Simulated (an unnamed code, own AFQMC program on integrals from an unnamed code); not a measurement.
# CHGe (doublet): AFQMC on the coupled-cluster ladder at scale of all distances = 1.749, cc-pVDZ, part 2 of 2

unnamed code, Gaussian basis, and an in-house AFQMC program on its integrals; all values are calculated; cc-pVDZ, frozen cores. The steps go on from the part before.

### 11 Phaseless AFQMC, single-determinant trial on UHF

It reads the integrals that the CCSD(T) run on this determinant wrote.

Launch:

```
$ afqmc ham --method phaseless --trial hf --walkers 120 --populations 1 --least-time 40 --time-step 0.005 --steps-per-block 20 --equilibration-blocks 160 --max-blocks 600 --target-error 0.00216 --factor-cut 1e-05 --start spin_pure --seed 4218 --taylor-order 6
```

Log:

```text
orbitals 31  electrons 5 4  factors 192 of 506
reference energy -2113.48462970 Eh
CCSD correlation -0.14567302 Eh in 23 cycles, weight of the determinant in the CISD state 0.7624
energy of the start -2113.496851 Eh
 block  time / (1/Eh)  mean weight  energy / Eh
     1     0.100  1.0002  -2113.519032
     2     0.200  1.0014  -2113.537188
     3     0.300  1.0013  -2113.553920
     4     0.400  1.0013  -2113.567672
     5     0.500  1.0008  -2113.574319
     6     0.600  1.0018  -2113.586291
     7     0.700  1.0014  -2113.598806
     8     0.800  0.9998  -2113.600221
     9     0.900  1.0002  -2113.604100
    10     1.000  0.9990  -2113.613183
    15     1.500  1.0010  -2113.628730
    29     2.900  1.0001  -2113.640560
    43     4.300  1.0002  -2113.649008
    57     5.700  0.9995  -2113.630704
    71     7.100  0.9979  -2113.642867
    85     8.500  0.9996  -2113.631871
    99     9.900  1.0002  -2113.655238
   113    11.300  1.0011  -2113.646181
   127    12.700  1.0002  -2113.646325
   141    14.100  0.9974  -2113.640951
   155    15.500  1.0001  -2113.645698
   169    16.900  1.0006  -2113.636478
   183    18.300  1.0013  -2113.638325
   197    19.700  1.0011  -2113.631690
   211    21.100  0.9999  -2113.614062
   225    22.500  0.9980  -2113.619419
   239    23.900  1.0001  -2113.613593
   253    25.300  1.0004  -2113.630218
   267    26.700  1.0004  -2113.636469
   281    28.100  0.9993  -2113.642017
   295    29.500  1.0006  -2113.641478
   309    30.900  0.9997  -2113.643895
   323    32.300  0.9992  -2113.625948
   337    33.700  0.9932  -2113.631840
   351    35.100  1.0003  -2113.608350
   365    36.500  0.9998  -2113.614242
   379    37.900  0.9976  -2113.627808
   393    39.300  1.0017  -2113.626305
   407    40.700  0.9997  -2113.641936
   421    42.100  1.0009  -2113.660006
   435    43.500  0.9975  -2113.638558
   449    44.900  0.9996  -2113.635301
   463    46.300  1.0007  -2113.633655
   477    47.700  1.0007  -2113.634632
   491    49.100  0.9999  -2113.618902
   505    50.500  1.0021  -2113.621095
   519    51.900  1.0005  -2113.639641
   533    53.300  0.9991  -2113.645718
   547    54.700  0.9979  -2113.631185
blocks merged  error / Eh  count
     1  0.000560  400
     2  0.000745  200
     4  0.000960  100
     8  0.001230  50
    16  0.001528  25
    32  0.002072  12
energy -2113.632682 +/- 0.001528 Eh
```

Energy -57514.8753 ± 0.0416 eV. Caveats: constraint bias not in the error. The error still grows with block length (0.0335 to 0.0564 eV), so the bar may be too small.

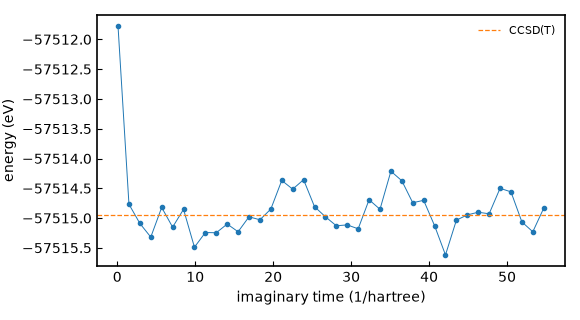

Block energies along the walk.

### 12 Phaseless AFQMC, CISD trial on UHF (settings varied)

It reads the integrals that the CCSD(T) run on this determinant wrote.

Launch:

```
$ afqmc ham --method phaseless --trial cisd --walkers 10 --populations 1 --least-time 40 --time-step 0.01 --steps-per-block 25 --equilibration-blocks 24 --max-blocks 240 --target-error 0.00144 --factor-cut 1e-05 --start determinant --seed 9106 --release-times 0.2,0.4 --release-step 0.05 --release-every 4 --taylor-order 8
```

Log:

```text
orbitals 31  electrons 5 4  factors 192 of 506
reference energy -2113.48462970 Eh
CCSD correlation -0.14567302 Eh in 23 cycles, weight of the determinant in the CISD state 0.7624
energy of the start -2113.630303 Eh
 block  time / (1/Eh)  mean weight  energy / Eh
     1     0.250  0.9961  -2113.628557
     2     0.500  0.9955  -2113.629197
     3     0.750  1.0034  -2113.629388
     4     1.000  1.0014  -2113.628825
     5     1.250  1.0010  -2113.631134
     6     1.500  0.9959  -2113.632606
     7     1.750  0.9998  -2113.630698
     8     2.000  0.9927  -2113.631771
     9     2.250  0.9988  -2113.632243
    10     2.500  1.0045  -2113.634358
    13     3.250  0.9904  -2113.633899
    17     4.250  1.0031  -2113.633389
    21     5.250  0.9949  -2113.627850
    25     6.250  1.0011  -2113.628061
    29     7.250  1.0025  -2113.644704
    33     8.250  0.9927  -2113.636195
    37     9.250  1.0034  -2113.633754
    41    10.250  0.9979  -2113.626740
    45    11.250  1.0023  -2113.627273
    49    12.250  0.9954  -2113.635429
    53    13.250  0.9926  -2113.642634
    57    14.250  0.9989  -2113.643384
    61    15.250  0.9897  -2113.638655
    65    16.250  0.9995  -2113.634125
    69    17.250  0.9776  -2113.628248
    73    18.250  0.9851  -2113.627647
    77    19.250  0.9982  -2113.628434
    81    20.250  1.0014  -2113.628834
    85    21.250  0.9921  -2113.627587
    89    22.250  1.0002  -2113.631598
    93    23.250  1.0097  -2113.631739
    97    24.250  1.0050  -2113.637820
   101    25.250  1.0059  -2113.634682
   105    26.250  1.0025  -2113.625512
   109    27.250  1.0071  -2113.623444
   113    28.250  0.9997  -2113.629628
   117    29.250  1.0013  -2113.635766
   121    30.250  1.0004  -2113.630582
   125    31.250  0.9859  -2113.642049
   129    32.250  1.0024  -2113.638522
   133    33.250  1.0113  -2113.626678
   137    34.250  1.0073  -2113.641407
   141    35.250  0.9934  -2113.637546
   145    36.250  1.0089  -2113.638288
   149    37.250  1.0115  -2113.628707
   153    38.250  0.9886  -2113.643477
   157    39.250  1.0049  -2113.627169
   161    40.250  1.0028  -2113.640439
   165    41.250  0.9954  -2113.639612
   169    42.250  1.0003  -2113.630833
   173    43.250  0.9876  -2113.655510
   177    44.250  1.0032  -2113.636448
   181    45.250  0.9950  -2113.637305
blocks merged  error / Eh  count
     1  0.000530  160
     2  0.000675  80
     4  0.000779  40
     8  0.000930  20
    16  0.001097  10
released: time / (1/Eh)  energy / Eh  error  mean overlap
  0.20  -2113.635094  0.001249  1.0057
  0.40  -2113.636622  0.001214  0.9667
energy -2113.633823 +/- 0.000930 Eh
```

Hardware: 1 thread of Intel Xeon 6975P-C (Granite Rapids), shared host.

Energy -57514.9063 ± 0.0253 eV. Caveats: constraint bias not in the error.

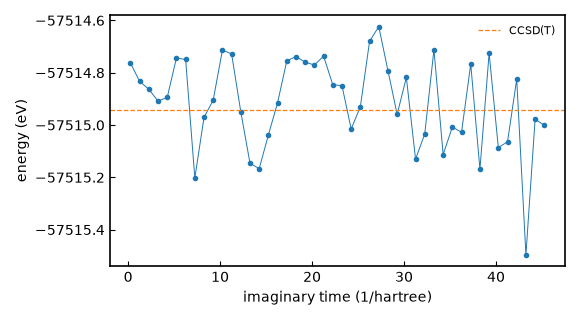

Block energies along the walk.

### 13 AFQMC on the ladder

On the UHF determinant, counted from CCSDT(Q) (a yardstick, not exact):

| level | energy (eV) | from CCSDT(Q) (kcal/mol) | statistical error (kcal/mol) |
| --- | --- | --- | --- |
| HF | -57510.8466 | +97.92 |  |
| MP2 | -57513.5395 | +35.82 |  |
| CCSD | -57514.8106 | +6.51 |  |
| CCSD(T) | -57514.9436 | +3.44 |  |
| CCSDT(Q) | -57515.0927 | 0.00 |  |
| Phaseless AFQMC, CISD trial, step 0.005, 60 walkers | -57514.9833 | +2.52 | 0.39 |
| Phaseless AFQMC, single-determinant trial, step 0.005, 120 walkers | -57514.8753 | +5.01 | 0.96 |
| Phaseless AFQMC, CISD trial, step 0.01, 10 walkers | -57514.9063 | +4.30 | 0.58 |

The functionals' totals stand on their own zeros and serve differences with other points: PBE -57549.740 eV; r2SCAN -57558.763 eV; PBE0 -57551.063 eV; B3LYP -57561.158 eV; wB97M-V -57555.947 eV; B2PLYP -57547.221 eV.

### 14 Results

The summary covers parts 1 to 2.

| quantity | value |
| --- | --- |
| CCSD(T) on UHF from CCSDT(Q) | +3.44 kcal/mol |
| Phaseless AFQMC, CISD trial on UHF from CCSDT(Q) | +2.52 ± 0.39 kcal/mol |
| Phaseless AFQMC, single-determinant trial on UHF from CCSDT(Q) | +5.01 ± 0.96 kcal/mol |

On UHF the phaseless walk with the CISD trial lies +2.52 kcal/mol from CCSDT(Q), 6 times its error bar. Error bars are statistical and leave out the constraint, the time step and what remains of the start.
